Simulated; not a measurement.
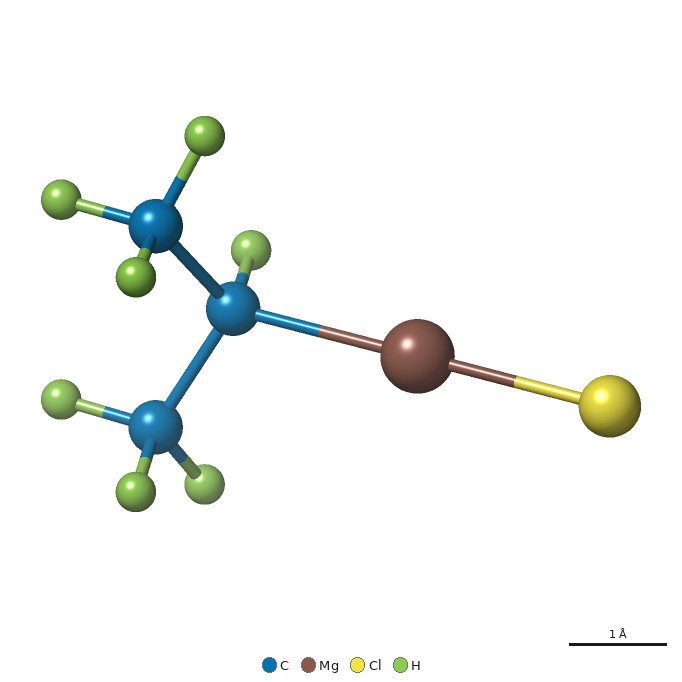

The structure as it stands in the input.

The calculation was set up as follows.

```yaml
crystal:
  periodic: [false, false, false]
  atoms:
    - {symbol: C, position_ang: [-1.145971, -0.589078, 0.586797]}
    - {symbol: C, position_ang: [0.085278, 0.273156, 0.316225]}
    - {symbol: C, position_ang: [1.292469, -0.601119, -0.017038]}
    - {symbol: Mg, position_ang: [-0.265320, 1.757401, -1.129663]}
    - {symbol: Cl, position_ang: [-0.632135, 3.303780, -2.645625]}
    - {symbol: H, position_ang: [-2.009859, -0.002692, 0.914183]}
    - {symbol: H, position_ang: [-1.455562, -1.153553, -0.299489]}
    - {symbol: H, position_ang: [-0.946687, -1.332208, 1.372659]}
    - {symbol: H, position_ang: [0.316544, 0.823109, 1.239003]}
    - {symbol: H, position_ang: [2.214716, -0.023538, -0.131930]}
    - {symbol: H, position_ang: [1.147451, -1.166409, -0.944074]}
    - {symbol: H, position_ang: [1.475976, -1.344149, 0.772752]}
basis:
  gaussian: {orbitals: "6-31G*"}
magnetization: {spin_polarized: true, initial_magnetization: 0}
hamiltonian: {xc: {name: PBE}}
md: {timestep: 1 fs, n_steps: 30, ensemble: nve, temperature: 700, initial_velocities: maxwell_boltzmann, seed: 17}
```

Command:

```sh
dft run in.yaml --threads 4 --pin off --events-out ev --progress --plain --max-ram 10444MiB
```

Output (its end):

```
mean field -21179.47801133 eV, -778.3314609504 hartree, gradient 2.2e-5 eV, S^2 0.000000; 1 other end points of the search recorded, 0 dependent functions left out
the calculation of the forces begins
reference -21179.47806217 eV, -778.3314628190 hartree; 27, 27 occupied and 70, 70 virtual orbitals, 1246 factors
md step    30: t =    30.00 fs  T =   301.2 K  F+E_penalty+E_count = -21179.47801133 eV  E_kin = 0.389279 eV  conserved = -21179.08873194 eV  (31 SCF iters)
Total energy: -21179.47806217 eV, -778.3314628190 hartree
Atom 0 at    -1.162839    -0.448697     0.619246 Å, force    -0.588227    -1.393980    -2.316806 eV/Å
Atom 1 at     0.155242     0.225265     0.302089 Å, force    -0.092729     0.241453    -1.021075 eV/Å
Atom 2 at     1.406975    -0.688716     0.060716 Å, force    -0.382307     0.654611     0.861249 eV/Å
Atom 3 at    -0.335138     1.664425    -1.206463 Å, force     0.343802     0.063484     0.097775 eV/Å
Atom 4 at    -0.647544     3.353917    -2.634767 Å, force    -0.064255    -0.046203    -0.016998 eV/Å
Atom 5 at    -1.980558     0.136902     0.991122 Å, force    -0.323490     1.143158     1.013032 eV/Å
Atom 6 at    -1.702560    -0.812580    -0.339926 Å, force     0.912417    -0.426101     1.042051 eV/Å
Atom 7 at    -0.970505    -1.282165     1.298475 Å, force    -0.387800    -0.601999     0.232101 eV/Å
Atom 8 at     0.401642     0.822348     1.157762 Å, force     0.217585     0.718082     0.941730 eV/Å
Atom 9 at     2.136759    -0.234164     0.771399 Å, force     0.339555    -0.588579    -0.579283 eV/Å
Atom 10 at     1.797598    -0.643886    -0.956918 Å, force     0.263231    -0.087053    -0.283221 eV/Å
Atom 11 at     1.288480    -1.765597     0.326418 Å, force    -0.237780     0.323127     0.029445 eV/Å
Dipole moment:     0.004714    -0.471411     0.380265 e Å
```

The calculation finished and met its thresholds.

Cost: a run of the calculation behind this (12 atoms in its input) needed 61 s of wall time on 4 threads of Arm Neoverse V2. The host was shared, so the time is rough. The program was a development build.
